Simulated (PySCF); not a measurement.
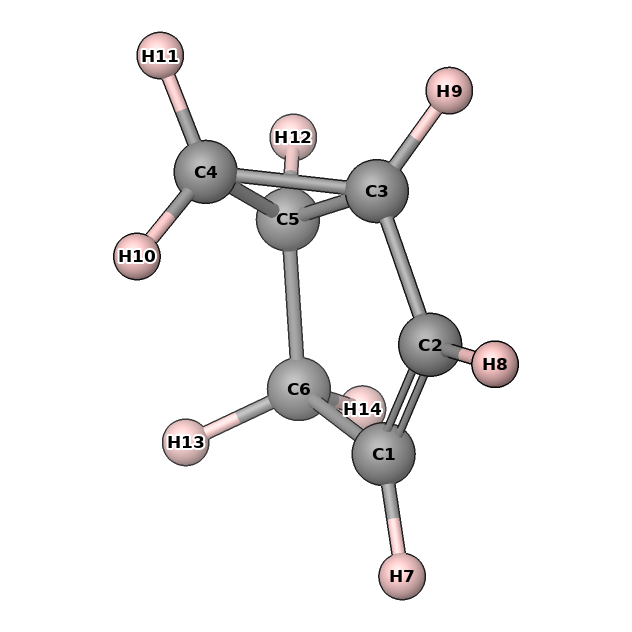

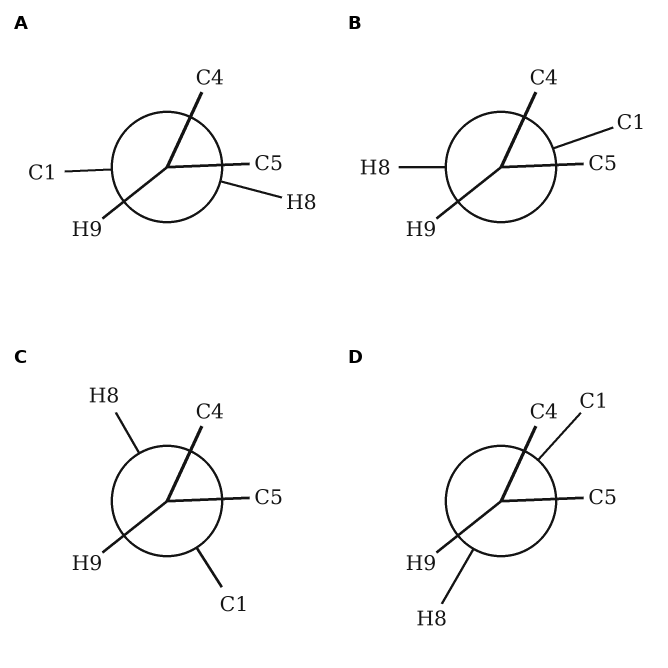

Distant atoms are faded towards the background colour. Bonds that would overlap in a projection are set slightly apart. The geometry was computed by an optimisation with PBE0-D3(BJ)/def2-SVP. No frequency run is at hand to confirm it as a minimum.

Q: Which Newman projection shows the view along C3–C2, with C3 in front?

A: B. The torsion angle C4–C3–C2–C1 is 63°, synclinal (gauche).

Timing: the PBE0-D3(BJ)/def2-SVP geometry optimisation behind this (14 atoms in its input) took 88 s of wall time on one thread of Arm Neoverse N1, with a peak memory of 0.49 GiB. The host was shared with other jobs.
